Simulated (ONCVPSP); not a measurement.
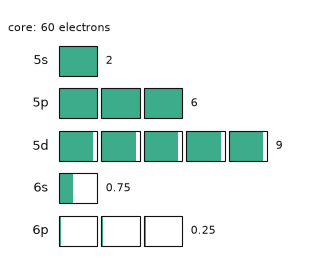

*The valence shells of the reference configuration: a box for each of the 2l + 1 orbitals, shaded by the share of the shell that is filled, with the electron count at the right.*

Pt: pseudopotential generation

- system: platinum (Pt, Z = 78), core [Kr] 4d10 4f14, reference valence 5s2 5p6 5d9 6s0.75 6p0.25, valence charge 18.
- method: ONCV potential, BLYP, scalar-relativistic, made with ONCVPSP 4.0.1

Input file:
```
# ATOM AND REFERENCE CONFIGURATION
# atsym  z   nc   nv     iexc    psfile
  Pt 78.00   10    5  -106131      upf
#
#   n    l    f
    1    0    2.00
    2    0    2.00
    2    1    6.00
    3    0    2.00
    3    1    6.00
    3    2   10.00
    4    0    2.00
    4    1    6.00
    4    2   10.00
    4    3   14.00
    5    0    2.00
    5    1    6.00
    5    2    9.00
    6    0    0.75
    6    1    0.25
#
# PSEUDOPOTENTIAL AND OPTIMIZATION
# lmax
    2
#
#   l,   rc,      ep,       ncon, nbas, qcut
    0    1.50    0.00    4    9    9.60
    1    1.80    0.00    4    9    7.20
    2    1.50    0.00    4    8    8.50
#
# LOCAL POTENTIAL
# lloc, lpopt,  rc(5),   dvloc0
    4    2    1.20    0.00
#
# VANDERBILT-KLEINMAN-BYLANDER PROJECTORs
# l, nproj, debl
    0    2    2.90
    1    2    3.60
    2    2    0.70
#
# MODEL CORE CHARGE
# icmod, fcfact, rcfact
    3    4.25    1.05
#
# LOG DERIVATIVE ANALYSIS
# epsh1, epsh2, depsh
   -5.00    5.00    0.04
#
# OUTPUT GRID
# rlmax, drl
    6.00    0.01
#
# TEST CONFIGURATIONS
# ncnf
    4
# nvcnf
#   n    l    f
    5
    5    0    2.00
    5    1    6.00
    5    2    9.00
    6    0    1.00
    6    1    0.00
#
    5
    5    0    2.00
    5    1    6.00
    5    2    9.00
    6    0    0.00
    6    1    0.00
#
    5
    5    0    2.00
    5    1    6.00
    5    2    8.00
    6    0    0.00
    6    1    0.00
#
    5
    5    0    2.00
    5    1    6.00
    5    2    7.00
    6    0    0.00
    6    1    0.00
#
```

Hardware: 1 CPU thread, shared host.

Run as:
```bash
oncvpsp.x < Pt.dat > Pt.out
```

Output (extracts):
```
ONCVPSP  (Optimized Norm-Conservinng Vanderbilt PSeudopotential)
scalar-relativistic version 4.0.1

#   n    l    f        energy (Ha)
    1    0    2.00    -2.8828912E+03
    2    0    2.00    -5.0645965E+02
    2    1    6.00    -4.3887525E+02
    3    0    2.00    -1.1896937E+02
    3    1    6.00    -9.9293410E+01
    3    2   10.00    -7.7972197E+01
    4    0    2.00    -2.5569370E+01
    4    1    6.00    -1.9118221E+01
    4    2   10.00    -1.1289676E+01
    4    3   14.00    -2.5914662E+00
    5    0    2.00    -3.7614887E+00
    5    1    6.00    -2.0759772E+00
    5    2    9.00    -2.4146991E-01
    6    0    0.75    -2.2331007E-01
    6    1    0.25    -4.3192628E-02

Reference configufation results
  iterations    39
  all-electron total energy (Ha)   -1.84144719D+04

Begin loop to  construct optimized pseudo wave functions
and semi-local pseudopoentials for all angular momenta

Calculating optimized projector #   1

 for l=   0

    Fraction of norm inside rc  0.946694
    Optimizing pswf for qcut=   9.59 a_B^-1,  ecut=  45.97 Ha
    Residual kinetic energy error=  1.37D-07 Ha

    Energy error per electron        Cutoff
         Ha          eV             Ha
         0.01000     0.27211       24.53
         0.00100     0.02721       30.71
         0.00010     0.00272       35.80
         0.00001     0.00027       39.75

Calculating optimized projector #   2

 for l=   0

    Fraction of norm inside rc  0.054913
    Optimizing pswf for qcut=   9.59 a_B^-1,  ecut=  45.97 Ha
    Residual kinetic energy error=  1.38D-07 Ha

    Energy error per electron        Cutoff
         Ha          eV             Ha
         0.01000     0.27211       19.89
         0.00100     0.02721       27.90
         0.00010     0.00272       34.01
         0.00001     0.00027       38.87

Calculating optimized projector #   1

 for l=   1

    Fraction of norm inside rc  0.950725
    Optimizing pswf for qcut=   7.20 a_B^-1,  ecut=  25.93 Ha
    Residual kinetic energy error=  3.10D-07 Ha

    Energy error per electron        Cutoff
         Ha          eV             Ha
         0.01000     0.27211       11.87
         0.00100     0.02721       15.06
         0.00010     0.00272       17.64
         0.00001     0.00027       19.68

Calculating optimized projector #   2

 for l=   1

    Fraction of norm inside rc  0.020996
    Optimizing pswf for qcut=   7.20 a_B^-1,  ecut=  25.93 Ha
    Residual kinetic energy error=  5.44D-07 Ha

    Energy error per electron        Cutoff
         Ha          eV             Ha
         0.01000     0.27211        7.13
         0.00100     0.02721       10.77
         0.00010     0.00272       13.59
         0.00001     0.00027       16.26

   Wellstate for l =  2  n =  6
     eigenvalue =   0.4585
     asymptotic potential =   0.9585
     half-point radius =  5.3193

Calculating optimized projector #   1

 for l=   2

    Fraction of norm inside rc  0.476022
    Optimizing pswf for qcut=   8.50 a_B^-1,  ecut=  36.14 Ha
    Residual kinetic energy error=  2.12D-06 Ha

    Energy error per electron        Cutoff
         Ha          eV             Ha
         0.01000     0.27211       14.83
         0.00100     0.02721       18.99
         0.00010     0.00272       22.36
         0.00001     0.00027       26.78

Calculating optimized projector #   2

 for l=   2

    Fraction of norm inside rc  0.088148
    Optimizing pswf for qcut=   8.50 a_B^-1,  ecut=  36.14 Ha
    Residual kinetic energy error=  5.92D-07 Ha

    Energy error per electron        Cutoff
         Ha          eV             Ha
         0.01000     0.27211       12.32
         0.00100     0.02721       17.01
         0.00010     0.00272       20.89
         0.00001     0.00027       23.95

Construct Vanderbilt / Kleinmman-Bylander projectors

B matrix Hermiticity error, ll=   0
   1   2    5.8528E-04

  Orthonormal projector coefficients  9.6650E+00 -3.7015E-01

B matrix Hermiticity error, ll=   1
   1   2    1.5162E-04

  Orthonormal projector coefficients  3.2901E+00  8.5813E-01

B matrix Hermiticity error, ll=   2
   1   2    6.8122E-05

  Orthonormal projector coefficients  1.5000E+00  4.3047E-01

Model core correction analysis
  based on d2Exc/dn_idn_j

d2excae - all-electron derivatives

   -2.778590D-02   -2.404058D-02   -1.177003D-02   -1.652572D-03
   -5.224250D-04
   -2.404061D-02   -2.357226D-02   -1.459648D-02   -2.500890D-03
   -6.300923D-04
   -1.177006D-02   -1.459650D-02   -1.604118D-02   -9.779282D-03
   -3.867850D-03
   -1.652549D-03   -2.500769D-03   -9.778478D-03   -2.085399D-02
   -1.514239D-02
   -5.224303D-04   -6.300767D-04   -3.864375D-03   -1.510531D-02
   -2.801187D-02

d2excps - pseudofunction derivatives with no core correction

   -4.328639D-02   -3.501879D-02   -1.477299D-02   -2.889724D-03
   -8.561231D-04
   -3.501974D-02   -3.054374D-02   -1.643569D-02   -3.437241D-03
   -8.583143D-04
   -1.477329D-02   -1.643579D-02   -1.722303D-02   -9.977071D-03
   -3.911705D-03
   -2.889898D-03   -3.437178D-03   -9.976267D-03   -2.101597D-02
   -1.518306D-02
   -8.561853D-04   -8.583158D-04   -3.908231D-03   -1.514598D-02
   -2.802368D-02

rms 2nd derivative error    4.738703E-03

rmatch, rhocmatch    0.8164   17.7972

Teter function model core charge with specified parameters

d2excps - pseudofunction derivatives with core correction

   -3.679671D-02   -3.050544D-02   -1.434118D-02   -2.257096D-03
   -6.911961D-04
   -3.050581D-02   -2.741230D-02   -1.613599D-02   -3.001583D-03
   -7.442460D-04
   -1.434139D-02   -1.613607D-02   -1.716824D-02   -9.941044D-03
   -3.901764D-03
   -2.257122D-03   -3.001474D-03   -9.940241D-03   -2.095194D-02
   -1.516685D-02
   -6.912194D-04   -7.442359D-04   -3.898289D-03   -1.512977D-02
   -2.801947D-02

rms 2nd derivative error    2.829473E-03

Pseudoatom total energy -120.739104

Diagnostic tests using Vanderbilt-Kleinman-Bylander pseudopotentials
  1 or more projectors used as specified by nproj input data

   l    rcore       rmatch      e in        delta e   norm test  slope test

   0   1.5028013   1.5484296  -3.7614887  -0.0000676   1.0005343   1.0005076
   0   1.5028013   1.5484296  -0.2233101  -0.0000042   0.9999733   1.0000327

   1   1.8090016   1.8639268  -2.0759772   0.0000026   1.0001999   1.0001974
   1   1.8090016   1.8639268  -0.0431926   0.0000018   1.0000471   1.0000381

   2   1.5028013   1.5484296  -0.2414699   0.0000047   1.0001037   1.0001277
   2   1.5028013   1.5484296   0.4585301   0.0000121   1.0002585   1.0002585

 Testing for bound ghosts
   n   l    E NL Schr. Eq   E Basis Diag.   E Cutoff

   1   0       -3.761556       -3.761556    155.40
   2   0       -0.223314       -0.150638    155.40

   2   1       -2.075975       -2.075974    121.42
   3   1       -0.043191        0.061259    121.42

   3   2       -0.241465       -0.232977    152.27

 Testing for highly-localized positive-energy ghosts
       l    <radius>/rc     E Basis Diag.   E Cutoff

Test configuration 0

   n   l     f        eae           eps        diff
   1   0  2.0000-2882.89124339
   2   0  2.0000 -506.45965295
   2   1  6.0000 -438.87524857
   3   0  2.0000 -118.96937054
   3   1  6.0000  -99.29341018
   3   2 10.0000  -77.97219678
   4   0  2.0000  -25.56936979
   4   1  6.0000  -19.11822134
   4   2 10.0000  -11.28967640
   4   3 14.0000   -2.59146615
   5   0  2.0000   -3.76148872   -3.76155635   -6.76D-05
   5   1  6.0000   -2.07597723   -2.07597463    2.60D-06
   5   2  9.0000   -0.24146991   -0.24146519    4.73D-06
   6   0  0.7500   -0.22331007   -0.22331429   -4.23D-06
   6   1  0.2500   -0.04319263   -0.04319079    1.84D-06

    Total energies and differences
      AE_ref= -1.84144719D+04  AE_tst= -1.84144719D+04  dif=  0.00D+00
      PS_ref= -1.20739104D+02  PS_tst= -1.20739104D+02  dif=  4.26D-14
      PSP excitation error= -4.26D-14

Test configuration 1

   n   l     f        eae           eps        diff
   1   0  2.0000-2882.87085513
   2   0  2.0000 -506.43967361
   2   1  6.0000 -438.85526840
   3   0  2.0000 -118.94926006
   3   1  6.0000  -99.27330005
   3   2 10.0000  -77.95212534
   4   0  2.0000  -25.54917886
   4   1  6.0000  -19.09803330
   4   2 10.0000  -11.26950428
   4   3 14.0000   -2.57128164
   5   0  2.0000   -3.74108165   -3.74109475   -1.31D-05
   5   1  6.0000   -2.05534035   -2.05532296    1.74D-05
   5   2  9.0000   -0.22162602   -0.22162553    4.88D-07
   6   0  1.0000   -0.20792022   -0.20792643   -6.21D-06

    Total energies and differences
      AE_ref= -1.84144719D+04  AE_tst= -1.84145163D+04  dif= -4.44D-02
      PS_ref= -1.20739104D+02  PS_tst= -1.20783516D+02  dif= -4.44D-02
      PSP excitation error=  1.83D-05

Test configuration 2

   n   l     f        eae           eps        diff
   1   0  2.0000-2883.17533519
   2   0  2.0000 -506.74142332
   2   1  6.0000 -439.15707778
   3   0  2.0000 -119.25163862
   3   1  6.0000  -99.57568377
   3   2 10.0000  -78.25426822
   4   0  2.0000  -25.85198017
   4   1  6.0000  -19.40082181
   4   2 10.0000  -11.57219838
   4   3 14.0000   -2.87404167
   5   0  2.0000   -4.04513062   -4.04560237   -4.72D-04
   5   1  6.0000   -2.36094435   -2.36111772   -1.73D-04
   5   2  9.0000   -0.52288229   -0.52284868    3.36D-05

    Total energies and differences
      AE_ref= -1.84144719D+04  AE_tst= -1.84141767D+04  dif=  2.95D-01
      PS_ref= -1.20739104D+02  PS_tst= -1.20443790D+02  dif=  2.95D-01
      PSP excitation error= -1.16D-04

Test configuration 3

psatom: WARNING lschvkbb convergence error n,l,iter=   3   1   3
ea(ii),et,emin,emax -4.319079E-02 -4.750986E-02 -4.750986E-02 -4.750986E-02
run_config: WARNING for fully non-local PS atom, stg. 1
 WARNING no output for configuration 4

Test configuration 4

psatom: WARNING lschvkbb convergence error n,l,iter=   3   1   3
ea(ii),et,emin,emax -4.319079E-02 -4.750986E-02 -4.750986E-02 -4.750986E-02
run_config: WARNING for fully non-local PS atom, stg. 1
 WARNING no output for configuration 5
```

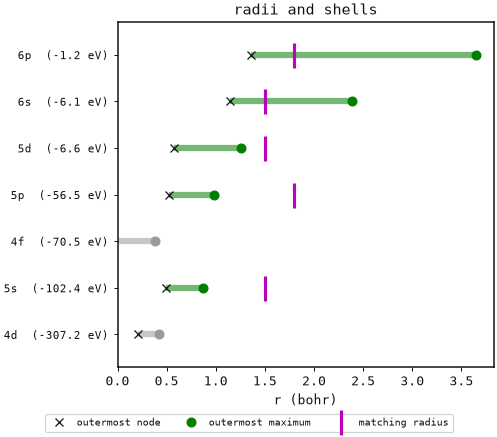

*Outer shells of the all-electron reference atom: each bar runs from the outermost node (or the nucleus) to the outermost maximum of u(r); the tick is the radius chosen for the pseudo-wave. Shells without a tick have no pseudo-wave of their own. Levels, nodes and maxima are from ld1.x, scalar-relativistic.*

- Radii against the shells: 5s: 1.50 bohr, outside the maximum; 5p: 1.80 bohr, outside the maximum; 5d: 1.50 bohr, outside the maximum; 6s: 1.50 bohr, between node and maximum; 6p: 1.80 bohr, between node and maximum.

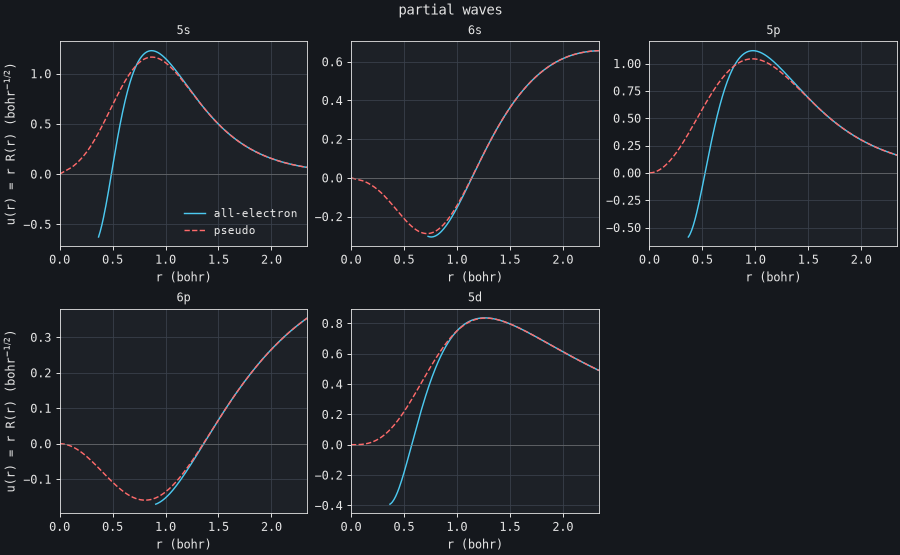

*All-electron valence functions (solid) with their pseudo partners (dashed). The innermost oscillations of some all-electron curves aren't drawn. Reference configuration 5s2 5p6 5d9 6s0.75 6p0.25.*

- Matching radii: 5s at 1.50 bohr; 6s at 1.50 bohr; 5p at 1.80 bohr; 6p at 1.80 bohr; 5d at 1.50 bohr. The curves merge smoothly, so the plot gives these only roughly.
- Nodes of the pseudo-waves: 5s has no node; 6s has a node at about 1.1 bohr; 5p has no node; 6p has a node at about 1.4 bohr; 5d has no node. A node in 6s and 6p is expected, since a lower shell of the same l is also in the valence and the two must stay orthogonal.
- Cutoffs needed: 31 Ha (loose) and 36 Ha (tight), as the cutoffs at which the residual kinetic energy of the hardest occupied pseudo-wave falls to 1 and 0.1 mHa per electron.

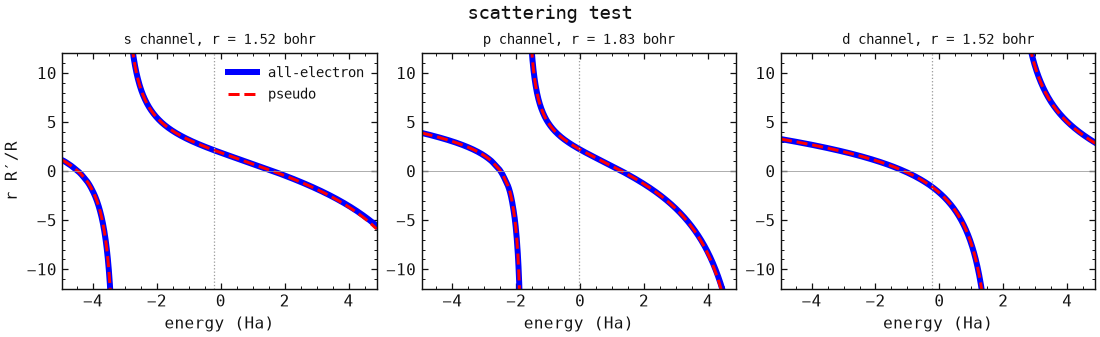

*Logarithmic derivatives r R′/R at the test radius against energy, all-electron atom (solid) and pseudo-atom (dashed). Here R(r) is the radial function. The dotted line marks the reference energy of the channel. Not drawn: f: not judged.*

- Zeros of the logarithmic derivative: s: all-electron -4.5 and 1.6 Ha, pseudo -4.5 and 1.6 Ha; p: all-electron -2.5 and 1.3 Ha, pseudo -2.5 and 1.3 Ha; d: all-electron -1.1 Ha, pseudo -1.1 Ha.
- Ghost states: the plot shows none: pseudo and all-electron curves have the same branches in all channels drawn. The separate test gives: no bound ghost flagged; no localised positive-energy state flagged.
- Poles, where the radial function vanishes at the test radius: s: all-electron at -3.2 Ha, pseudo at -3.2 Ha; p: all-electron at -1.7 Ha, pseudo at -1.7 Ha; d: all-electron at 2.0 Ha, pseudo at 2.0 Ha.

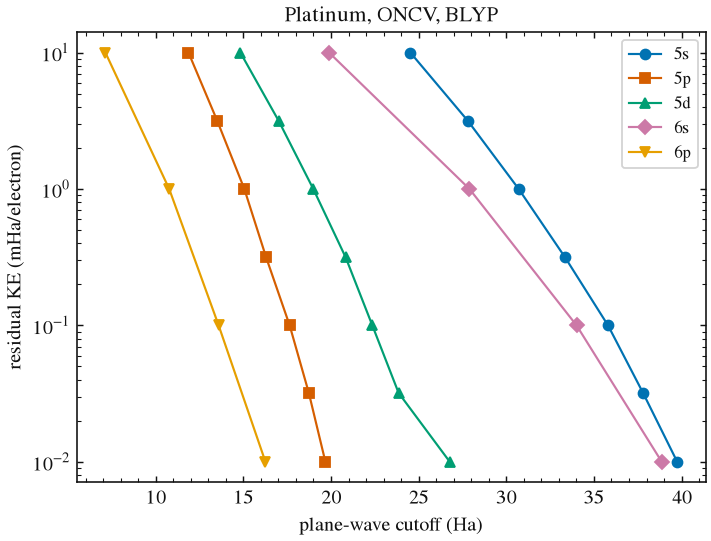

*Residual kinetic energy of the pseudo-waves (the first of each channel, and further valence shells) beyond the plane-wave cutoff, as the generator prints it.*

- Cutoffs for 1 mHa per electron: 5s: 31 Ha; 6s: 28 Ha; 5d: 19 Ha; 5p: 15 Ha; 6p: 11 Ha.
- Cutoffs for the occupied states: 31 Ha for 1 mHa and 36 Ha for 0.1 mHa per electron. The first is set by 5s.

Key numbers:

- outcome: generated
- cutoffs needed: 31 Ha and 36 Ha (the cutoffs at which the residual kinetic energy of the hardest occupied pseudo-wave falls to 1 and 0.1 mHa per electron)
- ghost test: no bound ghost flagged; no localised positive-energy state flagged
- configuration tests: 2 of 4 tests not solved
- rms error of d²Exc/dni dnj: 4.74 mHa without and 2.83 mHa with the model core
- largest excitation error among the tests solved: -3.2 meV (all-electron minus pseudo) for 5s2 5p6 5d9 6s0 6p0
- range over which the phases arctan(r R′/R) at the test radius agree within 0.05 rad (a looser test near the poles than one of phase shifts): s: over the whole range computed; p: over the whole range computed; d: over the whole range computed; f: not judged, local potential alone
- wall time: 4.7 s

Remarks:

Warnings of the program, in the generation or the tests: psatom: WARNING lschvkbb convergence error n,l,iter= 3 1 3.
